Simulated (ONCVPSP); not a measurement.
**Ge: generating and testing an ONCV potential**

Aim: build the potential from the settings below, then test how well it stands in for the atom: other configurations, scattering, ghost states and the plane-wave cutoff that it needs.

The numbers are computed with ONCVPSP 4.0.1.1 (patched build) (PBEsol, scalar-relativistic, spin-unpolarised reference atom).

## 1. Starting point

Typed settings, in words:

| Quantity | Value |
| --- | --- |
| element | germanium (Ge, Z = 32) |
| type | optimised norm-conserving Vanderbilt (ONCV) |
| frozen core | [Ne] |
| valence charge | 22 |
| reference configuration | 3s2 3p6 3d10 4s2 4p2 |
| partial waves | 3s+4s: rc 0.85 bohr, ncon 4, nbas 9, qcut 17.2 1/bohr, 3 projectors, debl 3.5 Ha; 3p+4p: rc 1.05 bohr, ncon 4, nbas 7, qcut 14.9 1/bohr, 2 projectors; 3d: rc 0.75 bohr, ncon 3, nbas 8, qcut 23.5 1/bohr, 1 projector |
| local potential | polynomial inside 0.60 bohr (lpopt 5, dvloc0 4 Ha) |
| core correction | Teter function, fcfact 3, rcfact 1.4 |

An earlier all-electron run gives the scale for the radii.

All-electron outer shells of the reference configuration (PBEsol, scalar-relativistic, ld1.x):

```
shell  level (eV)  outermost node (bohr)  outermost maximum (bohr)
   2s    -1370.64                   0.06                      0.18
   2p    -1198.08                      –                      0.14
   3s     -168.12                   0.26                      0.54
   3p     -115.43                   0.23                      0.54
   3d      -29.31                      –                      0.50
   4s      -11.74                   0.77                      1.75
   4p       -3.90                   0.82                      2.22
```

## 2. Generating the potential

The input, Ge.dat:

```
# ATOM AND REFERENCE CONFIGURATION
# atsym  z   nc   nv     iexc    psfile
  Ge 32.00    3    5  -116133      upf
#
#   n    l    f
    1    0    2.00
    2    0    2.00
    2    1    6.00
    3    0    2.00
    3    1    6.00
    3    2   10.00
    4    0    2.00
    4    1    2.00
#
# PSEUDOPOTENTIAL AND OPTIMIZATION
# lmax
    2
#
#   l,   rc,      ep,       ncon, nbas, qcut
    0    0.85    0.00    4    9   17.20
    1    1.05    0.00    4    7   14.90
    2    0.75    0.00    3    8   23.50
#
# LOCAL POTENTIAL
# lloc, lpopt,  rc(5),   dvloc0
    4    5    0.60    4.00
#
# VANDERBILT-KLEINMAN-BYLANDER PROJECTORs
# l, nproj, debl
    0    3    3.50
    1    2    1.70
    2    1    1.40
#
# MODEL CORE CHARGE
# icmod, fcfact, rcfact
    3    3.00    1.40
#
# LOG DERIVATIVE ANALYSIS
# epsh1, epsh2, depsh
   -8.00    5.00    0.04
#
# OUTPUT GRID
# rlmax, drl
    6.00    0.01
#
# TEST CONFIGURATIONS
# ncnf
    4
# nvcnf
#   n    l    f
    5
    3    0    2.00
    3    1    6.00
    3    2   10.00
    4    0    2.00
    4    1    1.00
#
    5
    3    0    2.00
    3    1    6.00
    3    2   10.00
    4    0    2.00
    4    1    0.00
#
    5
    3    0    2.00
    3    1    6.00
    3    2   10.00
    4    0    1.00
    4    1    0.00
#
    5
    3    0    2.00
    3    1    6.00
    3    2    9.00
    4    0    2.00
    4    1    2.00
#
```

Run with:

```
$ oncvpsp.x < Ge.dat > Ge.out
```

The output, Ge.out (without the consistency checks and plot data):

```text
ONCVPSP  (Optimized Norm-Conservinng Vanderbilt PSeudopotential)
scalar-relativistic version 4.0.1.1, modified

#   n    l    f        energy (Ha)
    1    0    2.00    -4.0247926E+02
    2    0    2.00    -5.0369946E+01
    2    1    6.00    -4.4028549E+01
    3    0    2.00    -6.1781554E+00
    3    1    6.00    -4.2418163E+00
    3    2   10.00    -1.0772108E+00
    4    0    2.00    -4.3157489E-01
    4    1    2.00    -1.4321623E-01

Reference configufation results
  iterations    26
  all-electron total energy (Ha)   -2.09729404D+03

Begin loop to  construct optimized pseudo wave functions
and semi-local pseudopoentials for all angular momenta

   Wellstate for l =  0  n =  6
     eigenvalue =   3.0684
     asymptotic potential =   3.5684
     half-point radius =  3.0273

Calculating optimized projector #   1

 for l=   0

    Fraction of norm inside rc  0.842765
    Optimizing pswf for qcut=  17.18 a_B^-1,  ecut= 147.54 Ha
    Residual kinetic energy error=  5.96D-08 Ha

    Energy error per electron        Cutoff
         Ha          eV             Ha
         0.01000     0.27211       76.40
         0.00100     0.02721       95.73
         0.00010     0.00272      111.79
         0.00001     0.00027      124.66

Calculating optimized projector #   2

 for l=   0

    Fraction of norm inside rc  0.036538
    Optimizing pswf for qcut=  17.18 a_B^-1,  ecut= 147.54 Ha
    Residual kinetic energy error=  2.07D-08 Ha

    Energy error per electron        Cutoff
         Ha          eV             Ha
         0.01000     0.27211       57.71
         0.00100     0.02721       81.75
         0.00010     0.00272      101.72
         0.00001     0.00027      117.52

Calculating optimized projector #   3

 for l=   0

    Fraction of norm inside rc  0.020409
    Optimizing pswf for qcut=  17.18 a_B^-1,  ecut= 147.54 Ha
    Residual kinetic energy error=  3.00D-08 Ha

    Energy error per electron        Cutoff
         Ha          eV             Ha
         0.01000     0.27211       56.29
         0.00100     0.02721       81.33
         0.00010     0.00272      101.99
         0.00001     0.00027      118.34

Calculating optimized projector #   1

 for l=   1

    Fraction of norm inside rc  0.925193
    Optimizing pswf for qcut=  14.88 a_B^-1,  ecut= 110.73 Ha
    Residual kinetic energy error=  4.37D-08 Ha

    Energy error per electron        Cutoff
         Ha          eV             Ha
         0.01000     0.27211       50.64
         0.00100     0.02721       64.55
         0.00010     0.00272       77.05
         0.00001     0.00027       87.53

Calculating optimized projector #   2

 for l=   1

    Fraction of norm inside rc  0.024419
    Optimizing pswf for qcut=  14.88 a_B^-1,  ecut= 110.73 Ha
    Residual kinetic energy error=  1.53D-09 Ha

    Energy error per electron        Cutoff
         Ha          eV             Ha
         0.01000     0.27211       32.50
         0.00100     0.02721       47.85
         0.00010     0.00272       61.73
         0.00001     0.00027       73.87

Calculating optimized projector #   1

 for l=   2

    Fraction of norm inside rc  0.606373
    Optimizing pswf for qcut=  23.50 a_B^-1,  ecut= 276.03 Ha
    Residual kinetic energy error=  4.25D-08 Ha

    Energy error per electron        Cutoff
         Ha          eV             Ha
         0.01000     0.27211      156.75
         0.00100     0.02721      189.01
         0.00010     0.00272      215.44
         0.00001     0.00027      236.88

Construct Vanderbilt / Kleinmman-Bylander projectors

B matrix Hermiticity error, ll=   0
   1   2    1.0700E-03
   1   3    1.3546E-03
   2   3   -1.5774E-04

  Orthonormal projector coefficients  4.9076E+01  6.4154E+00  4.5395E-01

B matrix Hermiticity error, ll=   1
   1   2    4.7546E-04

  Orthonormal projector coefficients  1.1054E+01  1.5254E+00

Model core correction analysis
  based on d2Exc/dn_idn_j

d2excae - all-electron derivatives

   -4.547468D-02   -4.277928D-02   -3.458453D-02   -2.709125D-03
   -1.245222D-03
   -4.277940D-02   -4.166248D-02   -3.416317D-02   -3.172959D-03
   -1.433606D-03
   -3.458480D-02   -3.416333D-02   -3.319715D-02   -6.060385D-03
   -2.761539D-03
   -2.709076D-03   -3.172854D-03   -6.059872D-03   -3.190151D-02
   -2.442853D-02
   -1.245233D-03   -1.433608D-03   -2.761451D-03   -2.442777D-02
   -2.641471D-02

d2excps - pseudofunction derivatives with no core correction

   -4.631611D-02   -4.438453D-02   -3.906306D-02   -2.797248D-03
   -1.328728D-03
   -4.438462D-02   -4.296322D-02   -3.844293D-02   -3.330906D-03
   -1.507735D-03
   -3.906324D-02   -3.844303D-02   -3.615131D-02   -6.394264D-03
   -2.936876D-03
   -2.797194D-03   -3.330800D-03   -6.393758D-03   -3.190737D-02
   -2.443440D-02
   -1.328736D-03   -1.507736D-03   -2.936791D-03   -2.443364D-02
   -2.641710D-02

rms 2nd derivative error    1.932886E-03

rmatch, rhocmatch    0.2970  149.7224

Teter function model core charge with specified parameters

d2excps - pseudofunction derivatives with core correction

   -4.499326D-02   -4.278377D-02   -3.737541D-02   -2.669718D-03
   -1.248643D-03
   -4.278389D-02   -4.107274D-02   -3.652299D-02   -3.180840D-03
   -1.414420D-03
   -3.737562D-02   -3.652310D-02   -3.415028D-02   -6.242155D-03
   -2.845105D-03
   -2.669663D-03   -3.180732D-03   -6.241646D-03   -3.189578D-02
   -2.442716D-02
   -1.248651D-03   -1.414420D-03   -2.845018D-03   -2.442640D-02
   -2.641259D-02

rms 2nd derivative error    1.063712E-03

Pseudoatom total energy -293.818056

Diagnostic tests using Vanderbilt-Kleinman-Bylander pseudopotentials
  1 or more projectors used as specified by nproj input data

   l    rcore       rmatch      e in        delta e   norm test  slope test

   0   0.8510183   0.8768570  -6.1781554  -0.0000117   1.0003071   1.0003312
   0   0.8510183   0.8768570  -0.4315749   0.0000318   1.0001637   1.0001303
   0   0.8510183   0.8768570   3.0684251   0.0003921   1.0008134   1.0008134

   1   1.0555193   1.0875672  -4.2418163   0.0000192   1.0002597   1.0002730
   1   1.0555193   1.0875672  -0.1432162   0.0000142   1.0001157   1.0000904

   2   0.7505529   0.7733413  -1.0772108  -0.0000062   1.0000045   1.0000212

 Testing for bound ghosts
   n   l    E NL Schr. Eq   E Basis Diag.   E Cutoff

   1   0       -6.178167       -6.178097    618.71
   2   0       -0.431543        0.064503    618.71

   2   1       -4.241797       -4.241781    200.89
   3   1       -0.143202        0.186835    200.89

   3   2       -1.077217       -1.052250    457.58

 Testing for highly-localized positive-energy ghosts
       l    <radius>/rc     E Basis Diag.   E Cutoff

       0        0.956761       56.347105    618.71  WARNING - GHOST(+)

Test configuration 0

   n   l     f        eae           eps        diff
   1   0  2.0000 -402.47925915
   2   0  2.0000  -50.36994596
   2   1  6.0000  -44.02854919
   3   0  2.0000   -6.17815540   -6.17816708   -1.17D-05
   3   1  6.0000   -4.24181632   -4.24179711    1.92D-05
   3   2 10.0000   -1.07721084   -1.07721705   -6.21D-06
   4   0  2.0000   -0.43157489   -0.43154308    3.18D-05
   4   1  2.0000   -0.14321623   -0.14320203    1.42D-05

    Total energies and differences
      AE_ref= -2.09729404D+03  AE_tst= -2.09729404D+03  dif=  0.00D+00
      PS_ref= -2.93818056D+02  PS_tst= -2.93818056D+02  dif=  1.76D-12
      PSP excitation error= -1.76D-12

Test configuration 1

   n   l     f        eae           eps        diff
   1   0  2.0000 -402.81481964
   2   0  2.0000  -50.70273372
   2   1  6.0000  -44.36169648
   3   0  2.0000   -6.51055147   -6.51050900    4.25D-05
   3   1  6.0000   -4.57423367   -4.57414487    8.88D-05
   3   2 10.0000   -1.40889149   -1.40892581   -3.43D-05
   4   0  2.0000   -0.73106627   -0.73102013    4.61D-05
   4   1  1.0000   -0.41368296   -0.41365560    2.74D-05

    Total energies and differences
      AE_ref= -2.09729404D+03  AE_tst= -2.09702014D+03  dif=  2.74D-01
      PS_ref= -2.93818056D+02  PS_tst= -2.93544139D+02  dif=  2.74D-01
      PSP excitation error= -1.58D-05

Test configuration 2

   n   l     f        eae           eps        diff
   1   0  2.0000 -403.22436181
   2   0  2.0000  -51.10592045
   2   1  6.0000  -44.76566347
   3   0  2.0000   -6.91266269   -6.91251576    1.47D-04
   3   1  6.0000   -4.97630339   -4.97607628    2.27D-04
   3   2 10.0000   -1.80910453   -1.80921172   -1.07D-04
   4   0  2.0000   -1.07613442   -1.07606487    6.96D-05

    Total energies and differences
      AE_ref= -2.09729404D+03  AE_tst= -2.09645239D+03  dif=  8.42D-01
      PS_ref= -2.93818056D+02  PS_tst= -2.92976353D+02  dif=  8.42D-01
      PSP excitation error= -5.70D-05

Test configuration 3

   n   l     f        eae           eps        diff
   1   0  2.0000 -403.75293915
   2   0  2.0000  -51.62171909
   2   1  6.0000  -45.28256486
   3   0  2.0000   -7.42891696   -7.42862282    2.94D-04
   3   1  6.0000   -5.49206982   -5.49161276    4.57D-04
   3   2 10.0000   -2.31953567   -2.31978329   -2.48D-04
   4   0  1.0000   -1.48424128   -1.48413060    1.11D-04

    Total energies and differences
      AE_ref= -2.09729404D+03  AE_tst= -2.09517392D+03  dif=  2.12D+00
      PS_ref= -2.93818056D+02  PS_tst= -2.91697825D+02  dif=  2.12D+00
      PSP excitation error= -1.10D-04

Test configuration 4

   n   l     f        eae           eps        diff
   1   0  2.0000 -403.26502203
   2   0  2.0000  -51.19621734
   2   1  6.0000  -44.85137227
   3   0  2.0000   -6.92278726   -6.92397583   -1.19D-03
   3   1  6.0000   -4.97786316   -4.97972957   -1.87D-03
   3   2  9.0000   -1.79034295   -1.78965535    6.88D-04
   4   0  2.0000   -0.83636980   -0.83638564   -1.58D-05
   4   1  2.0000   -0.48490008   -0.48493378   -3.37D-05

    Total energies and differences
      AE_ref= -2.09729404D+03  AE_tst= -2.09587215D+03  dif=  1.42D+00
      PS_ref= -2.93818056D+02  PS_tst= -2.92396205D+02  dif=  1.42D+00
      PSP excitation error=  3.43D-05
```

It took 4.4 s on 1 thread of Intel Xeon 6975P-C, shared host.

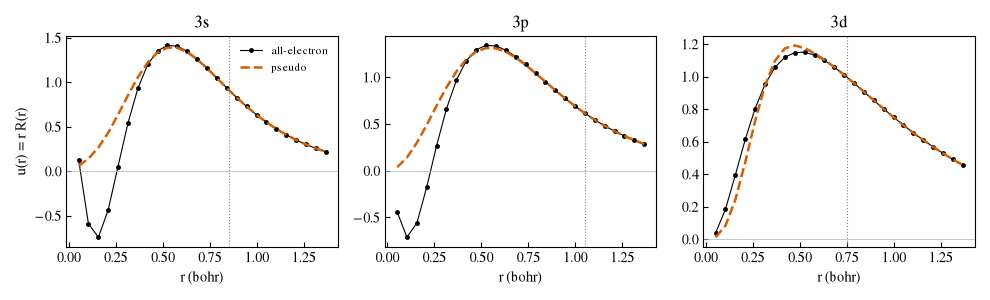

Bound waves of the atom and their pseudo partners (3s, 3p, 3d), with the matching radii dotted. The curves join 26 sampled radii, too few to resolve the innermost nodes.

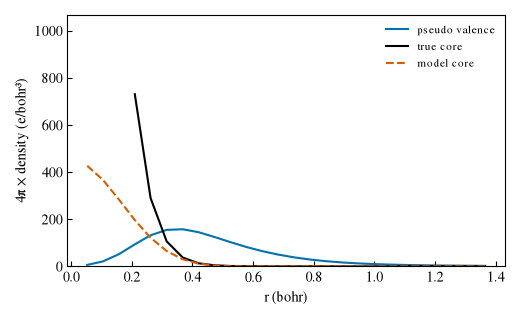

Valence density, true core and model core. The true core is left out near the nucleus, where the program caps it.

## 3. Transferability, from the output's test configurations

The tests as a table, with energies relative to 3s2 3p6 3d10 4s2 4p2.

| valence configuration | charge | ΔE all-electron (eV) | error AE − PS (meV) |
| --- | --- | --- | --- |
| 3s2 3p6 3d10 4s2 4p1 | +1 | 7.453 | -0.4 |
| 3s2 3p6 3d10 4s2 4p0 | +2 | 22.902 | -1.6 |
| 3s2 3p6 3d10 4s1 4p0 | +3 | 57.691 | -3.0 |
| 3s2 3p6 3d9 4s2 4p2 | +1 | 38.691 | +0.9 |

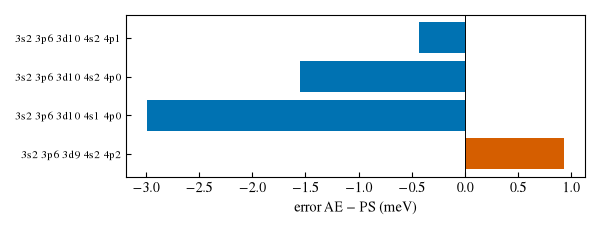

Error of the potential in each test configuration.

## 4. Does it scatter like the atom?

Taken from the files of the generation run. The phase is arctan(r·R′/R) of the radial function R, unwrapped, with energies in Ha. A pole is an energy at which the radial function vanishes at the test radius. The pseudo phase is shifted by a multiple of π to meet the all-electron one at the reference energy. Levels narrower than the energy grid can be missing from the poles. The last column is the largest difference on the grid between −0.5 and +0.5 Ha.

```tsv
channel	radius (bohr)	reference (Ha)	poles AE	poles PS	window around the reference with phases within 0.05 rad (Ha)	largest difference near zero (rad)
s	0.86	-0.43	-2.98	-2.98	the whole range	0.000
p	1.07	-0.14	-3.19	-3.19	the whole range	0.000
d	0.76	-1.08	3.41	3.52	the whole range	0.001
```

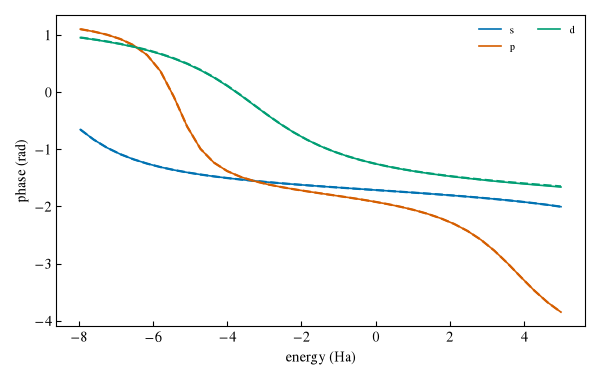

All-electron (solid) and pseudo (dashed) phases against energy.

## 5. Convergence and ghost test

From the same output: the cutoffs (Ha) at which the residual kinetic energy of the hardest occupied pseudo-wave falls to 1 and 0.1 mHa per electron are 189 Ha and 215 Ha.

The program's own ghost test: no bound ghost flagged; GHOST(+) flagged for s at 1533.3 eV.

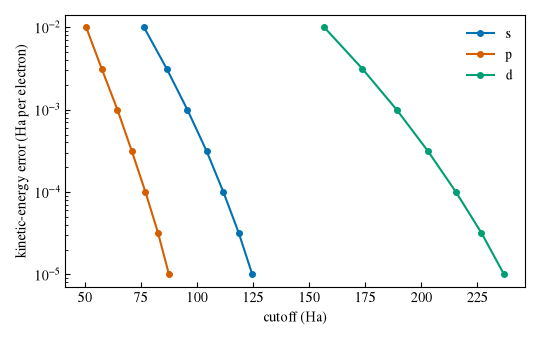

Convergence profile of the first projector's wave in each channel.

## 6. Outcome

```
                                                quantity                               value
  cutoffs for 1 and 0.1 mHa per electron, occupied waves                   189 Ha and 215 Ha
                                            bound ghosts                          none found
                                          GHOST(+) flags                        s at 1533 eV
                            largest test error (AE − PS)  -3.0 meV, for 3s2 3p6 3d10 4s1 4p0
largest phase difference near zero energy, channels read                           0.001 rad
 rms error of d²Exc/dn², without and with the model core                   1.93 and 1.06 mHa
```

What this shows: The worst unpolarised test, 3s2 3p6 3d10 4s1 4p0, is off by 3.0 meV on 57.7 eV; by total energies transferability rates as very good. It counts as very hard, with 189 Ha needed at the looser tolerance. At the looser tolerance the 3d wave is the slowest; 3s needs 96 Ha. The program's ghost test flags no bound state. Near zero energy the phases of the channels with partial waves agree within 0.001 rad. The program also flags highly localised states, GHOST(+) (s). These are tests on the free atom; a crystal test is still owed.
